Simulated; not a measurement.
# The crystal structure of TiTe₂

TiTe₂, tetragonal, space group P4₂/mnm (No. 136); a = 6.690 Å and c = 3.637 Å. This is the relaxed structure, by PBEsol.

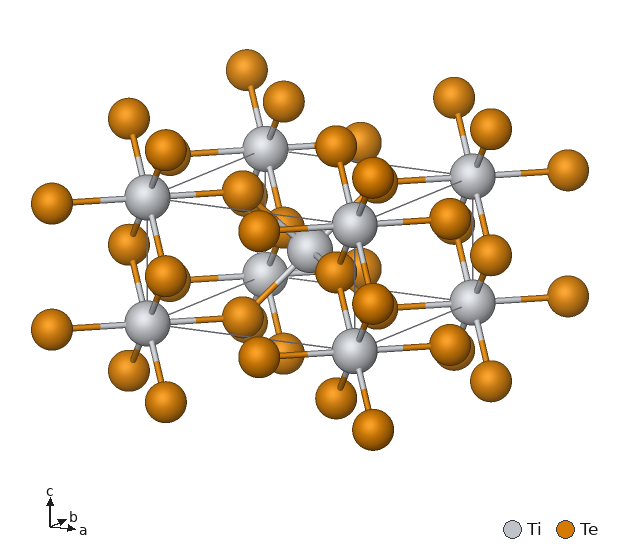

The frame is the conventional cell. Atoms beyond the cell are drawn where they complete the neighbours of those inside.

## Questions

1. By how many Te atoms is Ti surrounded, and in which shape?
2. And seen from Te: to which atoms is it bound?
3. Which formula do these two numbers give?

## Answers

1. Six Te, at the corners of an octahedron, 2.67–2.78 Å away.
2. To three Ti.
3. Each Ti has 6 bonds to Te and each Te has 3 to Ti, so there are 6/3 = 2 Te for each Ti: TiTe₂.

The structure was constructed for the calculation and doesn't come from an experiment.

The run (cell relaxation, PBEsol, TiTe2, 6 atoms, k-mesh 6×6×8, cutoff 420 eV) took 17 s on 8 threads of Arm Neoverse V1, shared host.
